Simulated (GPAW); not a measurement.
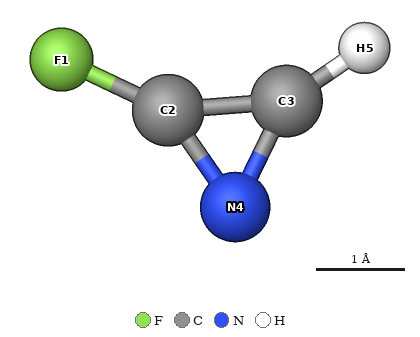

Fig. 1: The input geometry (ball-and-stick view, seen on its broad side; atoms are numbered from 1 in the order of the input). Bond lengths as drawn: C–C 1.36 Å, C–F 1.35 Å, C–H 1.08 Å and C–N 1.35 Å.

**C2HFN (charge +1): property calculation**

- system: C2HFN, charge +1, SMILES Fc1[cH+]n1
- method: RPBE/dzp, RKS, scalar-relativistic datasets (GPAW 26.7.0)

The geometry comes from this level: UFF from SMILES.

**Input (sp.py)**
```python
from ase import Atoms
from ase.io import write
from gpaw import GPAW
from rdkit import Chem
from rdkit.Chem import AllChem

rd = Chem.AddHs(Chem.MolFromSmiles("Fc1[cH+]n1"))
AllChem.EmbedMolecule(rd, randomSeed=876)
AllChem.UFFOptimizeMolecule(rd)
atoms = Atoms([a.GetSymbol() for a in rd.GetAtoms()], positions=rd.GetConformer().GetPositions())
write("start.xyz", atoms)
atoms.center(vacuum=4.0)

calculator = GPAW(mode="lcao",
                  basis="dzp",
                  h=0.16,
                  xc="RPBE",
                  charge=1,
                  occupations={"name": "fermi-dirac", "width": 0.02},
                  maxiter=150,
                  txt="-")
atoms.calc = calculator

energy = atoms.get_potential_energy()
print(f"Energy                  {energy:.5f} eV")
forces = atoms.get_forces()
print("Forces (eV/Ang)")
for symbol, f in zip(atoms.symbols, forces):
    print(f'{symbol:2} {f[0]:9.4f} {f[1]:9.4f} {f[2]:9.4f}')
homo, lumo = calculator.get_homo_lumo()
print(f"HOMO: {homo:.3f} eV")
print(f"LUMO                    {lumo:.3f} eV")
print(f"Gap                     {lumo - homo:.3f} eV")

nsc = {}
for xc in ["GGA_X_B88+GGA_C_P86", "GGA_X_N12+GGA_C_N12", "revPBE"]:
    nsc[xc] = energy + calculator.get_xc_difference(xc)
    print(f'{xc:32} {nsc[xc]:12.4f} eV')
```

Launched with:
```bash
python sp.py > sp.log
```

**The program's output**
```
__  _  _
 | _ |_)|_||  |
 |__||  | ||/\| - 26.7.0

units:  Angstrom and eV
cores:  1
OpenMP: False

Versions:
  Python: 3.12.14
  ASE:    3.29.0
  Numpy:  2.5.5
  Scipy:  1.18.1
  Libxc:  7.0.0

        _gpaw.cpython-312-x86_64-linux-gnu.so

Input parameters:
  mode=LCAO(),
  basis={'default': 'dzp'},
  charge=1,
  h=0.16,
  maxiter=150,
  occupations=Occupations(name='fermi-dirac', width=0.02),
  xc=XC(name='RPBE')
       .---------------------------.
      /|                           |
     / |                           |
    /  |                           |
   /   |                           |
  /    |                           |
 *     |                           |
 |     |          N                |
 |     |        C  C  F            |
 |     |     H                     |
 |     .---------------------------.
 |    /                           /
 |   /                           /
 |  /                           /
 | /                           /
 |/                           /
 *---------------------------*

Atoms  # Å, Bohr magnetons
|   | symbol |        x |        y |        z |    initial magnetic moments |
|---|--------|----------|----------|----------|-----------------------------|
| 0 |      F | 7.472110 | 4.134105 | 4.048118 | ( 0.0000,  0.0000,  0.0000) |
| 1 |      C | 6.248857 | 4.715551 | 4.030413 | ( 0.0000,  0.0000,  0.0000) |
| 2 |      C | 4.892864 | 4.609889 | 4.030179 | ( 0.0000,  0.0000,  0.0000) |
| 3 |      N | 5.480167 | 5.827057 | 4.000000 | ( 0.0000,  0.0000,  0.0000) |
| 4 |      H | 4.000000 | 4.000000 | 4.043993 | ( 0.0000,  0.0000,  0.0000) |

Unit cell  # Å
| periodic |         x |        y |        z |   lengths |    angles |
|----------|-----------|----------|----------|-----------|-----------|
|       no | 11.472110 | 0.000000 | 0.000000 | 11.472110 | 90.000000 |
|       no |  0.000000 | 9.827057 | 0.000000 |  9.827057 | 90.000000 |
|       no |  0.000000 | 0.000000 | 8.048118 |  8.048118 | 90.000000 |

Number of symmetries: 1
Symmetry operations  # r_c * U_cc + t_c -> r_c
|   | kind |            matrix            |
|---|------|------------------------------|
| 0 |  E   |  1, 0, 0,  0, 1, 0,  0, 0, 1 |

BZ-sampling:
  Number of BZ points: 1
  Number of IBZ points: 1

  Monkhorst-Pack size: [1, 1, 1]
  Monkhorst-Pack shift: [0, 0, 0]

K-points  # in reciprocal-cell coordinates
|   |                                coordinates |     weight |
|---|--------------------------------------------|------------|
| 0 | (  0.00000000,   0.00000000,   0.00000000) | 1.00000000 |

basis functions: 57
Spin-components: 1 (collinear spins)
Bands:           16
Projectors:      23
Spin-degeneracy: 2
Datatype:        <class 'float'>

  Storage: CPU
  Wave functions: 7_296 bytes (7_296 per core)

Parallelization:
  kpt:    1
  domain: 1
  band:   1

Density:
  Valence electrons: 21.0
  Components: 1
  Grid points: [72 60 52]
  Charge: 1.0  # |e|

Potential:
  Grid points: [72 60 52]

species:
  F:
    name:    Fluorine
    Z:       9.0
    valence: 7
    core:    2
    charge:  0.0  # [|e|]
    file:    F.RPBE.gz
    compensation charges:
      type: gauss
      rc: 0.20  # [Å]
      lmax: 2
    cutoffs:
      filter: 1.14  # [Å]
      core: 0.74  # [Å]
    projectors
    | kind |    occ | energy [eV] | rcut [Å] |
    |------|--------|-------------|----------|
    |   2s |  2.000 |     -29.979 |    0.635 |
    |   2p |  5.000 |     -11.057 |    0.635 |
    |    s |        |      -2.768 |    0.635 |
    |    p |        |      16.154 |    0.635 |
    |    d |        |       0.000 |    0.635 |

    LCAO basis set for F:
      Name: dzp
      File: F.dzp.basis.gz
      Number of radial functions: 5
      Number of spherical harmonics: 13
        l=0, rc=3.8594 Bohr: 2s-sz confined orbital
        l=1, rc=4.8750 Bohr: 2p-sz confined orbital
        l=0, rc=2.0156 Bohr: 2s-dz split-valence wave
        l=1, rc=2.6094 Bohr: 2p-dz split-valence wave
        l=2, rc=4.8750 Bohr: d-type Gaussian polarization
      Number of RI-basis functions 0

  C:
    name:    Carbon
    Z:       6.0
    valence: 4
    core:    2
    charge:  0.0  # [|e|]
    file:    C.RPBE.gz
    compensation charges:
      type: gauss
      rc: 0.20  # [Å]
      lmax: 2
    cutoffs:
      filter: 1.14  # [Å]
      core: 1.14  # [Å]
    projectors
    | kind |    occ | energy [eV] | rcut [Å] |
    |------|--------|-------------|----------|
    |   2s |  2.000 |     -13.815 |    0.635 |
    |   2p |  2.000 |      -5.254 |    0.635 |
    |    s |        |      13.396 |    0.635 |
    |    p |        |      21.957 |    0.635 |
    |    d |        |       0.000 |    0.635 |

    LCAO basis set for C:
      Name: dzp
      File: C.dzp.basis.gz
      Number of radial functions: 5
      Number of spherical harmonics: 13
        l=0, rc=5.5469 Bohr: 2s-sz confined orbital
        l=1, rc=6.6719 Bohr: 2p-sz confined orbital
        l=0, rc=3.0312 Bohr: 2s-dz split-valence wave
        l=1, rc=3.7500 Bohr: 2p-dz split-valence wave
        l=2, rc=6.6719 Bohr: d-type Gaussian polarization
      Number of RI-basis functions 0

  N:
    name:    Nitrogen
    Z:       7.0
    valence: 5
    core:    2
    charge:  0.0  # [|e|]
    file:    N.RPBE.gz
    compensation charges:
      type: gauss
      rc: 0.18  # [Å]
      lmax: 2
    cutoffs:
      filter: 1.11  # [Å]
      core: 0.96  # [Å]
    projectors
    | kind |    occ | energy [eV] | rcut [Å] |
    |------|--------|-------------|----------|
    |   2s |  2.000 |     -18.658 |    0.603 |
    |   2p |  3.000 |      -7.050 |    0.529 |
    |    s |        |       8.553 |    0.603 |
    |    p |        |      20.161 |    0.529 |
    |    d |        |       0.000 |    0.577 |

    LCAO basis set for N:
      Name: dzp
      File: N.dzp.basis.gz
      Number of radial functions: 5
      Number of spherical harmonics: 13
        l=0, rc=4.8594 Bohr: 2s-sz confined orbital
        l=1, rc=6.0625 Bohr: 2p-sz confined orbital
        l=0, rc=2.6094 Bohr: 2s-dz split-valence wave
        l=1, rc=3.2656 Bohr: 2p-dz split-valence wave
        l=2, rc=6.0625 Bohr: d-type Gaussian polarization
      Number of RI-basis functions 0

  H:
    name:    Hydrogen
    Z:       1.0
    valence: 1
    core:    0
    charge:  0.0  # [|e|]
    file:    H.RPBE.gz
    compensation charges:
      type: gauss
      rc: 0.15  # [Å]
      lmax: 2
    cutoffs:
      filter: 0.85  # [Å]
      core: 0.53  # [Å]
    projectors
    | kind |    occ | energy [eV] | rcut [Å] |
    |------|--------|-------------|----------|
    |   1s |  1.000 |      -6.572 |    0.476 |
    |    s |        |      20.639 |    0.476 |
    |    p |        |       0.000 |    0.476 |

    LCAO basis set for H:
      Name: dzp
      File: H.dzp.basis.gz
      Number of radial functions: 3
      Number of spherical harmonics: 5
        l=0, rc=6.4219 Bohr: 1s-sz confined orbital
        l=0, rc=3.6094 Bohr: 1s-dz split-valence wave
        l=1, rc=6.4219 Bohr: p-type Gaussian polarization
      Number of RI-basis functions 0

Reference energy: -6271.420590  # eV

eigensolver:
  <gpaw.new.lcao.eigensolver.LCAOEigensolver object at 0x7d7a2470fdd0>
density mixing:
  MSR1-Mixer
  Pratt-step length: 0.05
  Maximum mixing coefficient: 0.75
  Old densities: 10
  SVD Regularization: 0.005
  Good broyden scale: 1.0
  Trust region scale: 1.0
  Backstep threshold: 4.0
  History deletion threshold: 6.0
  Fourier metric: weight=20.0, sigma=0.015

occupation numbers:
  Fermi-Dirac:
    width: 0.0200  # eV

FastPoissonSolver using
    Stencil: 6*3+1=19 point O(h^6) finite-difference Laplacian
    FFT axes: []
    FST axes: [np.int64(2), np.int64(1), np.int64(0)]

xc functional:
  name: RPBE with 2 nearest neighbor stencil
interpolation: tri-quintic # 5. degree polynomial

       .---------------------------.
      /|                           |
     / |                           |
    /  |                           |
   /   |                           |
  /    |                           |
 *     |                           |
 |     |          N                |
 |     |        C  C  F            |
 |     |     H                     |
 |     .---------------------------.
 |    /                           /
 |   /                           /
 |  /                           /
 | /                           /
 |/                           /
 *---------------------------*

Atoms  # Å, Bohr magnetons
|   | symbol |        x |        y |        z |    initial magnetic moments |
|---|--------|----------|----------|----------|-----------------------------|
| 0 |      F | 7.472110 | 4.134105 | 4.048118 | ( 0.0000,  0.0000,  0.0000) |
| 1 |      C | 6.248857 | 4.715551 | 4.030413 | ( 0.0000,  0.0000,  0.0000) |
| 2 |      C | 4.892864 | 4.609889 | 4.030179 | ( 0.0000,  0.0000,  0.0000) |
| 3 |      N | 5.480167 | 5.827057 | 4.000000 | ( 0.0000,  0.0000,  0.0000) |
| 4 |      H | 4.000000 | 4.000000 | 4.043993 | ( 0.0000,  0.0000,  0.0000) |

Unit cell  # Å
| periodic |         x |        y |        z |   lengths |    angles |
|----------|-----------|----------|----------|-----------|-----------|
|       no | 11.472110 | 0.000000 | 0.000000 | 11.472110 | 90.000000 |
|       no |  0.000000 | 9.827057 | 0.000000 |  9.827057 | 90.000000 |
|       no |  0.000000 | 0.000000 | 8.048118 |  8.048118 | 90.000000 |

Number of symmetries: 1
Symmetry operations  # r_c * U_cc + t_c -> r_c
|   | kind |            matrix            |
|---|------|------------------------------|
| 0 |  E   |  1, 0, 0,  0, 1, 0,  0, 0, 1 |

BZ-sampling:
  Number of BZ points: 1
  Number of IBZ points: 1

  Monkhorst-Pack size: [1, 1, 1]
  Monkhorst-Pack shift: [0, 0, 0]

K-points  # in reciprocal-cell coordinates
|   |                                coordinates |     weight |
|---|--------------------------------------------|------------|
| 0 | (  0.00000000,   0.00000000,   0.00000000) | 1.00000000 |

basis functions: 57
Spin-components: 1 (collinear spins)
Bands:           16
Projectors:      23
Spin-degeneracy: 2
Datatype:        <class 'float'>

  Storage: CPU
  Wave functions: 7_296 bytes (7_296 per core)

Parallelization:
  kpt:    1
  domain: 1
  band:   1

Density:
  Valence electrons: 21.0
  Components: 1
  Grid points: [72 60 52]
  Charge: 1.0  # |e|

Potential:
  Grid points: [72 60 52]

species:
  F:
    name:    Fluorine
    Z:       9.0
    valence: 7
    core:    2
    charge:  0.0  # [|e|]
    file:    F.RPBE.gz
    compensation charges:
      type: gauss
      rc: 0.20  # [Å]
      lmax: 2
    cutoffs:
      filter: 1.14  # [Å]
      core: 0.74  # [Å]
    projectors
    | kind |    occ | energy [eV] | rcut [Å] |
    |------|--------|-------------|----------|
    |   2s |  2.000 |     -29.979 |    0.635 |
    |   2p |  5.000 |     -11.057 |    0.635 |
    |    s |        |      -2.768 |    0.635 |
    |    p |        |      16.154 |    0.635 |
    |    d |        |       0.000 |    0.635 |

    LCAO basis set for F:
      Name: dzp
      File: F.dzp.basis.gz
      Number of radial functions: 5
      Number of spherical harmonics: 13
        l=0, rc=3.8594 Bohr: 2s-sz confined orbital
        l=1, rc=4.8750 Bohr: 2p-sz confined orbital
        l=0, rc=2.0156 Bohr: 2s-dz split-valence wave
        l=1, rc=2.6094 Bohr: 2p-dz split-valence wave
        l=2, rc=4.8750 Bohr: d-type Gaussian polarization
      Number of RI-basis functions 0

  C:
    name:    Carbon
    Z:       6.0
    valence: 4
    core:    2
    charge:  0.0  # [|e|]
    file:    C.RPBE.gz
    compensation charges:
      type: gauss
      rc: 0.20  # [Å]
      lmax: 2
    cutoffs:
      filter: 1.14  # [Å]
      core: 1.14  # [Å]
    projectors
    | kind |    occ | energy [eV] | rcut [Å] |
    |------|--------|-------------|----------|
    |   2s |  2.000 |     -13.815 |    0.635 |
    |   2p |  2.000 |      -5.254 |    0.635 |
    |    s |        |      13.396 |    0.635 |
    |    p |        |      21.957 |    0.635 |
    |    d |        |       0.000 |    0.635 |

    LCAO basis set for C:
      Name: dzp
      File: C.dzp.basis.gz
      Number of radial functions: 5
      Number of spherical harmonics: 13
        l=0, rc=5.5469 Bohr: 2s-sz confined orbital
        l=1, rc=6.6719 Bohr: 2p-sz confined orbital
        l=0, rc=3.0312 Bohr: 2s-dz split-valence wave
        l=1, rc=3.7500 Bohr: 2p-dz split-valence wave
        l=2, rc=6.6719 Bohr: d-type Gaussian polarization
      Number of RI-basis functions 0

  N:
    name:    Nitrogen
    Z:       7.0
    valence: 5
    core:    2
    charge:  0.0  # [|e|]
    file:    N.RPBE.gz
    compensation charges:
      type: gauss
      rc: 0.18  # [Å]
      lmax: 2
    cutoffs:
      filter: 1.11  # [Å]
      core: 0.96  # [Å]
    projectors
    | kind |    occ | energy [eV] | rcut [Å] |
    |------|--------|-------------|----------|
    |   2s |  2.000 |     -18.658 |    0.603 |
    |   2p |  3.000 |      -7.050 |    0.529 |
    |    s |        |       8.553 |    0.603 |
    |    p |        |      20.161 |    0.529 |
    |    d |        |       0.000 |    0.577 |

    LCAO basis set for N:
      Name: dzp
      File: N.dzp.basis.gz
      Number of radial functions: 5
      Number of spherical harmonics: 13
        l=0, rc=4.8594 Bohr: 2s-sz confined orbital
        l=1, rc=6.0625 Bohr: 2p-sz confined orbital
        l=0, rc=2.6094 Bohr: 2s-dz split-valence wave
        l=1, rc=3.2656 Bohr: 2p-dz split-valence wave
        l=2, rc=6.0625 Bohr: d-type Gaussian polarization
      Number of RI-basis functions 0

  H:
    name:    Hydrogen
    Z:       1.0
    valence: 1
    core:    0
    charge:  0.0  # [|e|]
    file:    H.RPBE.gz
    compensation charges:
      type: gauss
      rc: 0.15  # [Å]
      lmax: 2
    cutoffs:
      filter: 0.85  # [Å]
      core: 0.53  # [Å]
    projectors
    | kind |    occ | energy [eV] | rcut [Å] |
    |------|--------|-------------|----------|
    |   1s |  1.000 |      -6.572 |    0.476 |
    |    s |        |      20.639 |    0.476 |
    |    p |        |       0.000 |    0.476 |

    LCAO basis set for H:
      Name: dzp
      File: H.dzp.basis.gz
      Number of radial functions: 3
      Number of spherical harmonics: 5
        l=0, rc=6.4219 Bohr: 1s-sz confined orbital
        l=0, rc=3.6094 Bohr: 1s-dz split-valence wave
        l=1, rc=6.4219 Bohr: p-type Gaussian polarization
      Number of RI-basis functions 0

Reference energy: -6271.420590  # eV

eigensolver:
  <gpaw.new.lcao.eigensolver.LCAOEigensolver object at 0x7d7a2444bc20>
density mixing:
  MSR1-Mixer
  Pratt-step length: 0.05
  Maximum mixing coefficient: 0.75
  Old densities: 10
  SVD Regularization: 0.005
  Good broyden scale: 1.0
  Trust region scale: 1.0
  Backstep threshold: 4.0
  History deletion threshold: 6.0
  Fourier metric: weight=20.0, sigma=0.015

occupation numbers:
  Fermi-Dirac:
    width: 0.0200  # eV

FastPoissonSolver using
    Stencil: 6*3+1=19 point O(h^6) finite-difference Laplacian
    FFT axes: []
    FST axes: [np.int64(2), np.int64(1), np.int64(0)]

xc functional:
  name: RPBE with 2 nearest neighbor stencil
interpolation: tri-quintic # 5. degree polynomial

Initialization done in: 4.517 s

convergence criteria:
- Maximum [total energy] change in last 3 cyles: 0.0005 eV / valence electron
- Maximum integral of absolute [dens]ity change: 0.0001 electrons / valence electron
- Maximum integral of absolute [eigenst]ate change: 4e-08 eV^2 / valence electron
maximum number of iterations: 150

SCF iterations
|iter     |     time |      energy | eigst |  dens |
|---------|----------|-------------|-------|-------|
|iter:   1| 00:00:05 |  -20.652797 |      c|       |
|iter:   2| 00:00:06 |  -20.348245 |      c| -0.82 |
|iter:   3| 00:00:06 |  -18.838495 |      c| -0.86 |
|iter:   4| 00:00:06 |  -18.795247 |      c| -1.49 |
|iter:   5| 00:00:07 |  -18.787672 |      c| -2.06 |
|iter:   6| 00:00:07 |  -18.787015c|      c| -2.35 |
|iter:   7| 00:00:08 |  -18.787006c|      c| -3.04 |
|iter:   8| 00:00:08 |  -18.786967c|      c| -3.39 |
|iter:   9| 00:00:09 |  -18.786963c|      c| -4.12c|

Converged in 9 steps
SCF loop duration: 4.129 s (0.459 s/step)
Energy contributions relative to reference atoms: (reference = -6271.420590)

Energy contributions:
  Kinetic:           8.561654
  Coulomb:          -9.949336
  Zero:              0.344695
  External:          0.000000
  Xc:              -17.743976
  Entropy:          -0.000000
  Spinorbit:         0.000000
  ----------------------------
  Free energy:     -18.786963
  Extrapolated:    -18.786963

dipole moment: (5.470093, 4.501471, 4.034282)  # |e|*Ang

Fermi level: -14.587
Eigenvalues  # (at kpt = [0.000, 0.000, 0.000])
| band index |      eig [eV] | occ [0-2] |
|------------|---------------|-----------|
|          0 |       -39.204 |     2.000 |
|        ... |               |           |
|          2 |       -23.879 |     2.000 |
|          3 |       -23.528 |     2.000 |
|          4 |       -21.235 |     2.000 |
|          5 |       -20.187 |     2.000 |
|          6 |       -19.548 |     2.000 |
|          7 |       -18.049 |     2.000 |
|          8 |       -17.930 |     2.000 |
|          9 |       -15.280 |     2.000 |
|         10 |       -11.141 |     0.000 |
|         11 |        -9.977 |     0.000 |
|         12 |        -7.877 |     0.000 |
|         13 |        -4.824 |     0.000 |
|         14 |        -4.173 |     0.000 |
|         15 |        -1.234 |     0.000 |

Gap: 4.139 eV
Transition (v -> c):
  (s=0, k=0, n=9, [0.00, 0.00, 0.00]) -> (s=0, k=0, n=10, [0.00, 0.00, 0.00])
No difference between direct/indirect transitions
vacuum-level: 0.000  # V
Energy                  -18.78696 eV

Forces  # eV/Ang
|        x |        y |        z |
|----------|----------|----------|
| -2.87903 |  2.00849 | -0.07914 |  # F    0
|  3.70049 | -2.78362 |  0.07936 |  # C    1
|  0.23664 | -1.39272 |  0.03233 |  # C    2
|  0.36099 |  2.37524 | -0.08045 |  # N    3
| -1.41609 | -0.24109 | -0.00074 |  # H    4

Force computation time: 0.173  # s
Forces (eV/Ang)
F    -2.8790    2.0085   -0.0791
C     3.7005   -2.7836    0.0794
C     0.2366   -1.3927    0.0323
N     0.3610    2.3752   -0.0805
H    -1.4161   -0.2411   -0.0007
HOMO: -15.280 eV
LUMO                    -11.141 eV
Gap                     4.139 eV
GGA_X_B88+GGA_C_P86                  -18.5338 eV
GGA_X_N12+GGA_C_N12                  -17.0830 eV
revPBE                               -17.0538 eV
```

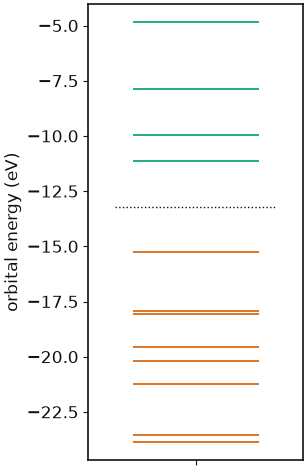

Fig. 2: Orbital energies near the frontier; the dotted line parts filled from empty levels, and levels within 0.02 eV of each other stand side by side. Highest filled −15.28 eV, lowest empty −11.14 eV, 4.14 eV apart.

**Results in brief**

| quantity | value |
| --- | --- |
| outcome | converged |
| energy relative to the program's reference atoms | −18.7870 eV |
| basis functions | 57 |
| largest force | 4.631 eV/Å |
| HOMO | −15.28 eV |
| LUMO | −11.14 eV |
| hardware | 1 thread of Intel Xeon (Granite Rapids), 64 GiB of memory available, shared host |
| wall time | 10 s |
| peak memory | 0.68 GiB |
